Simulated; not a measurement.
**C4H14FN3Si: molecular dynamics**

Aim: follow the molecule's vibrations and see whether its bonds hold. The start is relaxed first. Runs: 150 steps of 0.25 fs at constant energy, with velocities drawn for 300 K; 150 steps of 0.5 fs at constant energy, with velocities drawn for 3000 K. SMILES of the start: CN(C)[Si](N)(F)N(C)C.

All numbers below are computed with an electronic-structure code (RHF/6-31G).

### Step 1. The starting structure

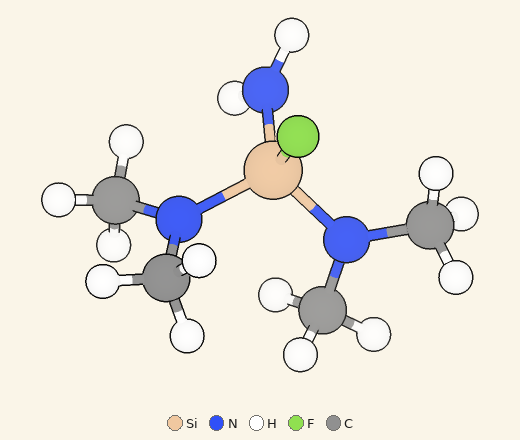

The starting structure, seen from a chosen angle (silicon light orange, nitrogen blue, hydrogen white, fluorine green, carbon grey).

Its coordinates follow in the input file.

### Step 2. Relaxing the start

Contents of input.yaml:

```yaml
crystal:
  periodic: [false, false, false]
  atoms:
    - { symbol: Si, position_ang: [0.0, 0.0, 0.0] }
    - { symbol: "N", position_ang: [0.0, 0.0, 1.82] }
    - { symbol: H, position_ang: [-0.877, -0.2713, 2.35] }
    - { symbol: H, position_ang: [0.877, 0.2713, 2.35] }
    - { symbol: F, position_ang: [1.4994, 0.0, -0.5295] }
    - { symbol: "N", position_ang: [-0.8572, 1.4851, -0.6061] }
    - { symbol: C, position_ang: [-2.2719, 1.4087, -0.9981] }
    - { symbol: H, position_ang: [-2.8245, 0.7784, -0.2704] }
    - { symbol: H, position_ang: [-2.7088, 2.429, -1.0098] }
    - { symbol: H, position_ang: [-2.3521, 0.9607, -2.0106] }
    - { symbol: C, position_ang: [-0.1354, 2.762, -0.7039] }
    - { symbol: H, position_ang: [-0.2436, 3.1711, -1.73] }
    - { symbol: H, position_ang: [-0.5567, 3.4827, 0.0276] }
    - { symbol: H, position_ang: [0.9399, 2.5975, -0.4831] }
    - { symbol: "N", position_ang: [-0.8572, -1.4851, -0.6061] }
    - { symbol: C, position_ang: [-1.5991, -2.3398, 0.332] }
    - { symbol: H, position_ang: [-1.2218, -2.1735, 1.3626] }
    - { symbol: H, position_ang: [-2.6791, -2.0872, 0.2887] }
    - { symbol: H, position_ang: [-1.4574, -3.4051, 0.0541] }
    - { symbol: C, position_ang: [-0.8082, -1.8308, -2.034] }
    - { symbol: H, position_ang: [-1.6103, -1.2865, -2.5747] }
    - { symbol: H, position_ang: [0.1794, -1.5432, -2.4511] }
    - { symbol: H, position_ang: [-0.9565, -2.9241, -2.1559] }
basis:
  gaussian: { orbitals: "6-31G" }
hamiltonian:
  xc: hf
relax:
  f_tol: 0.02
  max_steps: 40
```

Run with:

```
dft run input.yaml --threads 2 --pin off --max-ram 3072MiB --backend cpu --events-out ev --progress --plain --runs-dir out
```

Log, shortened:

```text
Warning: RAYON_NUM_THREADS=2 ignored (pool sized by the plan → 2); use --threads N
[...]
Functional definition: HF
[...]
1705 factors; integrals over basis functions are off by at most 1.6e-4 eV
[...]
mean field -19352.70698554 eV, -711.1988639826 hartree, gradient 4.0e-5 eV, S^2 0.000000; 0 other end points of the search recorded, 0 dependent functions left out
[...]
reference -19352.70698554 eV, -711.1988639826 hartree; 41, 41 occupied and 72, 72 virtual orbitals, 1705 factors
relax step   1: F+E_penalty+E_count = -19352.70698554 eV  Δ(F+E_penalty+E_count) = +0.000e0 eV  max|allowed force component| = 5.629e0 eV/Å  Δτ_max = 0.0000 Å  (25 SCF iters, accepted)
[...]
relax step   3: F+E_penalty+E_count = -19353.73875858 eV  Δ(F+E_penalty+E_count) = -2.003e-1 eV  max|allowed force component| = 4.200e-1 eV/Å  Δτ_max = 0.1731 Å  (30 SCF iters, accepted)
[...]
relax step   5: F+E_penalty+E_count = -19353.85576565 eV  Δ(F+E_penalty+E_count) = -4.416e-2 eV  max|allowed force component| = 8.098e-1 eV/Å  Δτ_max = 0.1955 Å  (28 SCF iters, accepted)
[...]
relax step   7: F+E_penalty+E_count = -19353.94370341 eV  Δ(F+E_penalty+E_count) = -4.278e-2 eV  max|allowed force component| = 4.068e-1 eV/Å  Δτ_max = 0.1999 Å  (27 SCF iters, accepted)
[...]
relax step   9: F+E_penalty+E_count = -19353.98064773 eV  Δ(F+E_penalty+E_count) = -3.064e-2 eV  max|allowed force component| = 5.684e-2 eV/Å  Δτ_max = 0.0999 Å  (29 SCF iters, accepted)
[...]
relax step  10: F+E_penalty+E_count = -19353.98263138 eV  Δ(F+E_penalty+E_count) = -1.984e-3 eV  max|allowed force component| = 1.693e-1 eV/Å  Δτ_max = 0.1274 Å  (29 SCF iters, accepted)
[...]
1705 factors; integrals over basis functions are off by at most 1.4e-4 eV
```

### Step 3. The log goes on: start relaxed

The log, continued:

```text
mean field -19353.98702742 eV, -711.2459046541 hartree, gradient 2.9e-5 eV, S^2 0.000000; 0 other end points of the search recorded, 0 dependent functions left out
the calculation of the forces begins
reference -19353.98702742 eV, -711.2459046541 hartree; 41, 41 occupied and 72, 72 virtual orbitals, 1705 factors
relax step  11: F+E_penalty+E_count = -19353.98702742 eV  Δ(F+E_penalty+E_count) = -4.396e-3 eV  max|allowed force component| = 7.140e-2 eV/Å  Δτ_max = 0.0422 Å  (22 SCF iters, accepted)
these checks for a lower state are left out or cut short: starts, cluster_reference, orbital_swaps, neighbouring_geometries, increment
1705 factors; integrals over basis functions are off by at most 1.4e-4 eV
mean field -19353.98839956 eV, -711.2459550793 hartree, gradient 2.8e-5 eV, S^2 0.000000; 0 other end points of the search recorded, 0 dependent functions left out
the calculation of the forces begins
reference -19353.98839956 eV, -711.2459550793 hartree; 41, 41 occupied and 72, 72 virtual orbitals, 1705 factors
relax step  12: F+E_penalty+E_count = -19353.98839956 eV  Δ(F+E_penalty+E_count) = -1.372e-3 eV  max|allowed force component| = 7.100e-2 eV/Å  Δτ_max = 0.0352 Å  (23 SCF iters, accepted)
these checks for a lower state are left out or cut short: starts, cluster_reference, orbital_swaps, neighbouring_geometries, increment
1705 factors; integrals over basis functions are off by at most 1.5e-4 eV
mean field -19353.98935864 eV, -711.2459903248 hartree, gradient 2.2e-5 eV, S^2 0.000000; 0 other end points of the search recorded, 0 dependent functions left out
the calculation of the forces begins
reference -19353.98935864 eV, -711.2459903248 hartree; 41, 41 occupied and 72, 72 virtual orbitals, 1705 factors
relax step  13: F+E_penalty+E_count = -19353.98935864 eV  Δ(F+E_penalty+E_count) = -9.591e-4 eV  max|allowed force component| = 1.083e-1 eV/Å  Δτ_max = 0.0821 Å  (22 SCF iters, accepted)
these checks for a lower state are left out or cut short: starts, cluster_reference, orbital_swaps, neighbouring_geometries, increment
1705 factors; integrals over basis functions are off by at most 1.5e-4 eV
mean field -19353.99004855 eV, -711.2460156785 hartree, gradient 2.8e-5 eV, S^2 0.000000; 0 other end points of the search recorded, 0 dependent functions left out
the calculation of the forces begins
reference -19353.99004855 eV, -711.2460156785 hartree; 41, 41 occupied and 72, 72 virtual orbitals, 1705 factors
relax step  14: F+E_penalty+E_count = -19353.99004855 eV  Δ(F+E_penalty+E_count) = -6.899e-4 eV  max|allowed force component| = 3.298e-2 eV/Å  Δτ_max = 0.0213 Å  (23 SCF iters, accepted)
these checks for a lower state are left out or cut short: starts, cluster_reference, orbital_swaps, neighbouring_geometries, increment
1705 factors; integrals over basis functions are off by at most 1.5e-4 eV
mean field -19353.99053514 eV, -711.2460335605 hartree, gradient 2.8e-5 eV, S^2 0.000000; 0 other end points of the search recorded, 0 dependent functions left out
the calculation of the forces begins
reference -19353.99053514 eV, -711.2460335605 hartree; 41, 41 occupied and 72, 72 virtual orbitals, 1705 factors
relax step  15: F+E_penalty+E_count = -19353.99053514 eV  Δ(F+E_penalty+E_count) = -4.866e-4 eV  max|allowed force component| = 2.816e-2 eV/Å  Δτ_max = 0.0374 Å  (22 SCF iters, accepted)
these checks for a lower state are left out or cut short: starts, cluster_reference, orbital_swaps, neighbouring_geometries, increment
1705 factors; integrals over basis functions are off by at most 1.5e-4 eV
mean field -19353.99077675 eV, -711.2460424394 hartree, gradient 2.9e-5 eV, S^2 0.000000; 0 other end points of the search recorded, 0 dependent functions left out
the calculation of the forces begins
reference -19353.99077675 eV, -711.2460424394 hartree; 41, 41 occupied and 72, 72 virtual orbitals, 1705 factors
relax step  16: F+E_penalty+E_count = -19353.99077675 eV  Δ(F+E_penalty+E_count) = -2.416e-4 eV  max|allowed force component| = 1.861e-2 eV/Å  Δτ_max = 0.0451 Å  (21 SCF iters, accepted)
1705 factors; integrals over basis functions are off by at most 1.5e-4 eV
mean field evaluation 96: about -19353.9908 eV, gradient 2.9e-5 eV
mean field -19353.99077675 eV, -711.2460424394 hartree, gradient 2.9e-5 eV, S^2 0.000000; 1 other end points of the search recorded, 0 dependent functions left out
the calculation of the forces begins
reference -19353.99077675 eV, -711.2460424394 hartree; 41, 41 occupied and 72, 72 virtual orbitals, 1705 factors
Total energy: -19353.99077675 eV, -711.2460424394 hartree
Atom 0 at    -0.143576    -0.018205     0.045916 Å, force    -0.002770     0.010576    -0.013167 eV/Å
Atom 1 at     0.005445     0.048062     1.771333 Å, force     0.018612    -0.001104     0.018347 eV/Å
Atom 2 at    -0.409186     0.777423     2.303647 Å, force    -0.006464    -0.001214    -0.007134 eV/Å
Atom 3 at     0.610339    -0.541144     2.295763 Å, force    -0.005849    -0.000980     0.001236 eV/Å
Atom 4 at     1.429589    -0.080281    -0.557055 Å, force    -0.009361     0.002391     0.000552 eV/Å
Atom 5 at    -0.842018     1.434895    -0.598423 Å, force     0.005015    -0.012859    -0.000537 eV/Å
Atom 6 at    -2.190538     1.518489    -1.134717 Å, force    -0.000703     0.005918    -0.000553 eV/Å
Atom 7 at    -2.695556     0.568173    -1.042675 Å, force    -0.000159    -0.001615    -0.000190 eV/Å
Atom 8 at    -2.773884     2.265369    -0.601784 Å, force     0.000068    -0.001043     0.000691 eV/Å
Atom 9 at    -2.175546     1.795749    -2.186120 Å, force     0.000127    -0.000214    -0.001493 eV/Å
Atom 10 at    -0.088516     2.679869    -0.669903 Å, force    -0.000044     0.002314     0.001644 eV/Å
Atom 11 at    -0.010174     3.024607    -1.697376 Å, force    -0.000646    -0.000087     0.000957 eV/Å
Atom 12 at    -0.571284     3.461125    -0.087926 Å, force    -0.000216     0.000721    -0.000432 eV/Å
Atom 13 at     0.915113     2.545829    -0.291492 Å, force     0.001627     0.001188    -0.000766 eV/Å
Atom 14 at    -0.971743    -1.438155    -0.502567 Å, force     0.002129    -0.015370     0.003605 eV/Å
Atom 15 at    -1.527951    -2.457795     0.372757 Å, force    -0.000347     0.000397    -0.010950 eV/Å
Atom 16 at    -1.508546    -2.125780     1.399666 Å, force     0.003123     0.003531     0.004125 eV/Å
Atom 17 at    -2.559860    -2.667731     0.103964 Å, force     0.001870    -0.000087    -0.000063 eV/Å
Atom 18 at    -0.968425    -3.388119     0.301636 Å, force    -0.002673     0.008017    -0.003122 eV/Å
Atom 19 at    -1.003188    -1.782664    -1.918735 Å, force     0.003118     0.003286    -0.002191 eV/Å
Atom 20 at    -2.021991    -1.981238    -2.239936 Å, force     0.000754    -0.000952    -0.002162 eV/Å
Atom 21 at    -0.615339    -0.972312    -2.522120 Å, force    -0.002432    -0.008470     0.010433 eV/Å
Atom 22 at    -0.404265    -2.666267    -2.122153 Å, force    -0.004778     0.005654     0.001170 eV/Å
Dipole moment:    -0.534408     0.029876     0.254249 e Å
```

Wall time 58 s (2 threads of Arm Neoverse V2, shared host); peak memory 0.36 GiB.

Relaxation path:

```
step  energy from step 1 (eV)  largest force component (eV/Å)
   1                   0.0000                          5.6290
   2                  -0.8315                          2.5088
   3                  -1.0318                          0.4200
   4                  -1.1046                          0.2227
   5                  -1.1488                          0.8098
   6                  -1.1939                          0.5442
   7                  -1.2367                          0.4068
   8                  -1.2430                          0.7105
   9                  -1.2737                          0.0568
  10                  -1.2756                          0.1693
  11                  -1.2800                          0.0714
  12                  -1.2814                          0.0710
  13                  -1.2824                          0.1083
  14                  -1.2831                          0.0330
  15                  -1.2835                          0.0282
  16                  -1.2838                          0.0186
```

Step 1 is the start.

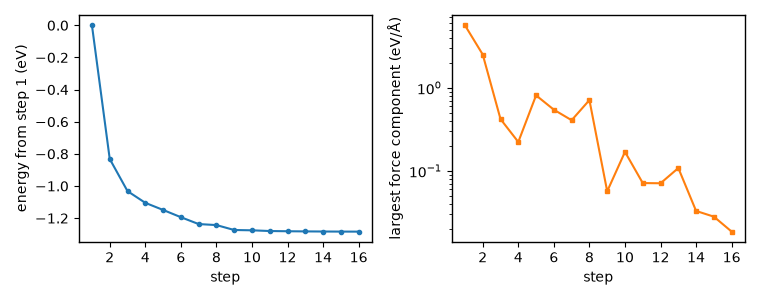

How energy and force went from step to step.

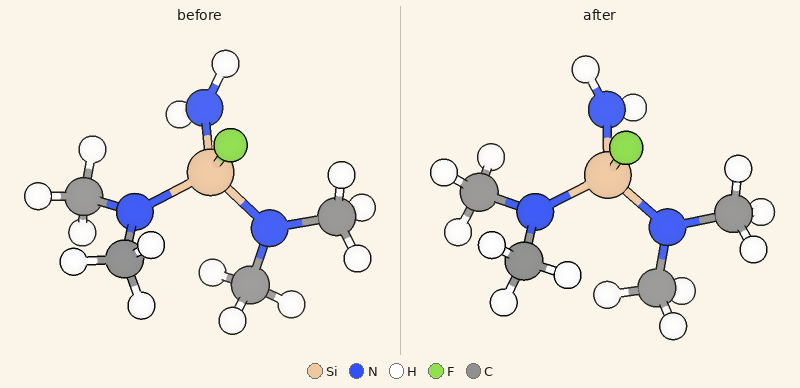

The structure before (left) and after (right), drawn at the same scale.

After: Bond lengths (14 of 22 bonds, heavy atoms first): Si1–N2 1.733 Å, Si1–F5 1.686 Å, Si1–N6 1.736 Å, N6–C7 1.454 Å, N6–C11 1.457 Å, Si1–N15 1.733 Å, N15–C16 1.454 Å, N15–C20 1.458 Å, N2–H3 0.994 Å, N2–H4 0.994 Å, C7–H8 1.080 Å, C7–H9 1.087 Å, C7–H10 1.087 Å, C11–H12 1.087 Å. Angles (14 of 39 angles, heavy atoms first): N2–Si1–F5 106.1°, N2–Si1–N6 111.8°, N2–Si1–N15 112.8°, F5–Si1–N6 105.9°, F5–Si1–N15 107.6°, N6–Si1–N15 112.1°, Si1–N6–C7 123.9°, Si1–N6–C11 121.7°, C7–N6–C11 114.4°, Si1–N15–C16 124.5°, Si1–N15–C20 120.8°, C16–N15–C20 114.3°, Si1–N2–H3 121.7°, Si1–N2–H4 123.7°.

### Step 4. Run 1

150 steps of 0.25 fs at constant energy, with velocities drawn for 300 K, from the relaxed start.

Contents of input.yaml:

```yaml
crystal:
  periodic: [false, false, false]
  atoms:
    - { symbol: Si, position_ang: [-0.143576, -0.018205, 0.045916] }
    - { symbol: "N", position_ang: [0.005445, 0.048062, 1.771333] }
    - { symbol: H, position_ang: [-0.409186, 0.777423, 2.303647] }
    - { symbol: H, position_ang: [0.610339, -0.541144, 2.295763] }
    - { symbol: F, position_ang: [1.429589, -0.080281, -0.557055] }
    - { symbol: "N", position_ang: [-0.842018, 1.434895, -0.598423] }
    - { symbol: C, position_ang: [-2.190538, 1.518489, -1.134717] }
    - { symbol: H, position_ang: [-2.695556, 0.568173, -1.042675] }
    - { symbol: H, position_ang: [-2.773884, 2.265369, -0.601784] }
    - { symbol: H, position_ang: [-2.175546, 1.795749, -2.18612] }
    - { symbol: C, position_ang: [-0.088516, 2.679869, -0.669903] }
    - { symbol: H, position_ang: [-0.010174, 3.024607, -1.697376] }
    - { symbol: H, position_ang: [-0.571284, 3.461125, -0.087926] }
    - { symbol: H, position_ang: [0.915113, 2.545829, -0.291492] }
    - { symbol: "N", position_ang: [-0.971743, -1.438155, -0.502567] }
    - { symbol: C, position_ang: [-1.527951, -2.457795, 0.372757] }
    - { symbol: H, position_ang: [-1.508546, -2.12578, 1.399666] }
    - { symbol: H, position_ang: [-2.55986, -2.667731, 0.103964] }
    - { symbol: H, position_ang: [-0.968425, -3.388119, 0.301636] }
    - { symbol: C, position_ang: [-1.003188, -1.782664, -1.918735] }
    - { symbol: H, position_ang: [-2.021991, -1.981238, -2.239936] }
    - { symbol: H, position_ang: [-0.615339, -0.972312, -2.52212] }
    - { symbol: H, position_ang: [-0.404265, -2.666267, -2.122153] }
basis:
  gaussian: { orbitals: "6-31G" }
hamiltonian:
  xc: hf
md:
  timestep: 0.25
  n_steps: 150
  ensemble: nve
  temperature: 300.0
  initial_velocities: maxwell_boltzmann
  seed: 383252
```

Run with:

```
dft run input.yaml --threads 2 --pin off --max-ram 3072MiB --backend cpu --events-out ev --progress --plain --runs-dir out
```

Log, shortened:

```text
Warning: RAYON_NUM_THREADS=2 ignored (pool sized by the plan → 2); use --threads N
[...]
[... 1 set-up line as earlier in the session ...]
[...]
1703 factors; integrals over basis functions are off by at most 1.5e-4 eV
[...]
mean field -19353.99076814 eV, -711.2460421228 hartree, gradient 1.4e-5 eV, S^2 0.000000; 0 other end points of the search recorded, 0 dependent functions left out
[...]
reference -19353.99076814 eV, -711.2460421228 hartree; 41, 41 occupied and 72, 72 virtual orbitals, 1703 factors
md step     0: t =     0.00 fs  T =   300.0 K  F+E_penalty+E_count = -19353.99076814 eV  E_kin = 0.814338 eV  conserved = -19353.17643014 eV  (25 SCF iters)
[...]
md step    18: t =     4.50 fs  T =   214.0 K  F+E_penalty+E_count = -19353.75689901 eV  E_kin = 0.580761 eV  conserved = -19353.17613804 eV  (23 SCF iters)
[...]
md step    36: t =     9.00 fs  T =   216.3 K  F+E_penalty+E_count = -19353.76321770 eV  E_kin = 0.587052 eV  conserved = -19353.17616520 eV  (24 SCF iters)
[...]
md step    54: t =    13.50 fs  T =   178.4 K  F+E_penalty+E_count = -19353.66023252 eV  E_kin = 0.484215 eV  conserved = -19353.17601738 eV  (24 SCF iters)
[...]
md step    71: t =    17.75 fs  T =   156.5 K  F+E_penalty+E_count = -19353.60084876 eV  E_kin = 0.424872 eV  conserved = -19353.17597642 eV  (31 SCF iters)
md step    72: t =    18.00 fs  T =   156.8 K  F+E_penalty+E_count = -19353.60152692 eV  E_kin = 0.425570 eV  conserved = -19353.17595646 eV  (24 SCF iters)
```

### Step 5. The output, continued: dynamics from the start

The log, continued, shortened:

```text
md step    73: t =    18.25 fs  T =   157.5 K  F+E_penalty+E_count = -19353.60354342 eV  E_kin = 0.427600 eV  conserved = -19353.17594382 eV  (24 SCF iters)
[...]
md step    92: t =    23.00 fs  T =   140.5 K  F+E_penalty+E_count = -19353.55713829 eV  E_kin = 0.381259 eV  conserved = -19353.17587931 eV  (24 SCF iters)
[...]
md step   111: t =    27.75 fs  T =   149.6 K  F+E_penalty+E_count = -19353.58202199 eV  E_kin = 0.406097 eV  conserved = -19353.17592480 eV  (24 SCF iters)
[...]
md step   130: t =    32.50 fs  T =   132.2 K  F+E_penalty+E_count = -19353.53482745 eV  E_kin = 0.358908 eV  conserved = -19353.17591906 eV  (23 SCF iters)
[...]
md step   149: t =    37.25 fs  T =   129.9 K  F+E_penalty+E_count = -19353.52859606 eV  E_kin = 0.352590 eV  conserved = -19353.17600624 eV  (26 SCF iters)
[...]
Atom 13 at     0.860115     2.638438    -0.800474 Å, force    -0.474364    -0.219183    -0.102605 eV/Å
Atom 14 at    -0.948272    -1.419023    -0.484586 Å, force     0.193815    -0.053099    -0.740840 eV/Å
Atom 15 at    -1.776731    -2.290750     0.297855 Å, force    -0.393805     0.250890     1.026376 eV/Å
Atom 16 at    -2.430157    -1.699682     0.968232 Å, force     0.536738    -0.746719    -0.181795 eV/Å
Atom 17 at    -2.406508    -2.836511    -0.375857 Å, force    -0.444415    -0.206227    -0.114164 eV/Å
Atom 18 at    -1.196916    -3.029369     0.847314 Å, force    -0.170090     0.211523     0.258271 eV/Å
Atom 19 at    -0.920498    -1.761403    -1.890110 Å, force     0.349883    -0.266134    -0.449958 eV/Å
Atom 20 at    -1.916805    -1.736478    -2.303498 Å, force    -0.286202    -0.446842    -0.060375 eV/Å
Atom 21 at    -0.383669    -1.031907    -2.456356 Å, force     0.543113     0.353364    -0.204417 eV/Å
Atom 22 at    -0.433764    -2.730815    -2.067176 Å, force    -0.430843     0.343675     0.042892 eV/Å
Dipole moment:    -0.607816    -0.006781     0.205185 e Å
```

It took 8.1 min on 2 threads of Arm Neoverse V2, shared host; peak memory 0.36 GiB.

### Step 6. The trajectory

One step in 6; energies are changes from step 0:

```
time (fs)  T (K)  potential energy change (meV/atom)  total energy change (meV/atom)
      0.0    300                                 0.0                            0.00
      1.5    267                                 3.9                            0.02
      3.0    227                                 8.6                            0.02
      4.5    214                                10.2                            0.01
      6.0    192                                12.8                            0.02
      7.5    189                                13.1                            0.02
      9.0    216                                 9.9                            0.01
     10.5    223                                 9.1                            0.01
     12.0    201                                11.7                            0.02
     13.5    178                                14.4                            0.02
     15.0    163                                16.1                            0.02
     16.5    158                                16.7                            0.02
     18.0    157                                16.9                            0.02
     19.5    169                                15.5                            0.02
     21.0    176                                14.6                            0.01
     22.5    150                                17.7                            0.02
     24.0    133                                19.7                            0.03
     25.5    147                                18.0                            0.01
     27.0    149                                17.8                            0.02
     28.5    155                                17.1                            0.02
     30.0    173                                15.0                            0.01
     31.5    157                                16.9                            0.01
     33.0    123                                20.9                            0.02
     34.5    116                                21.8                            0.02
     36.0    122                                21.1                            0.02
     37.5    132                                19.8                            0.02
```

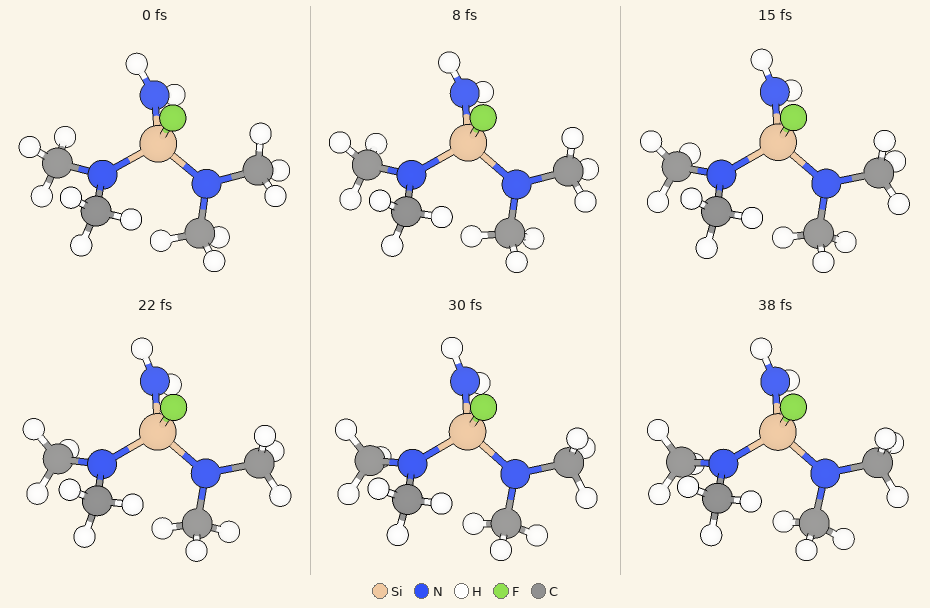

The system at six times, viewed from a chosen angle. Sticks join atoms within a bonding distance in each frame.

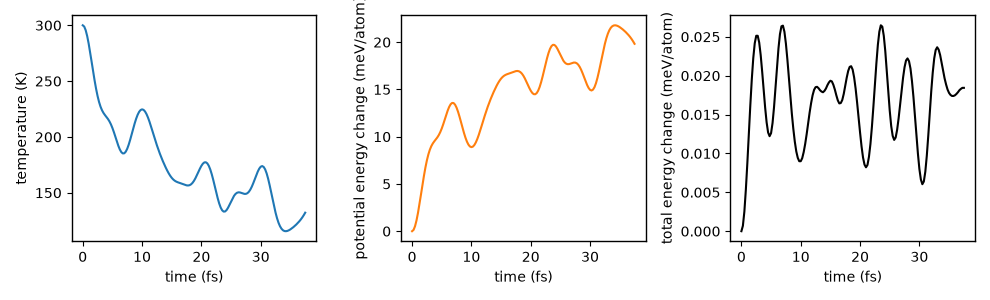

Time series of the run, each on its own scale.

[end of part 1 of 2]
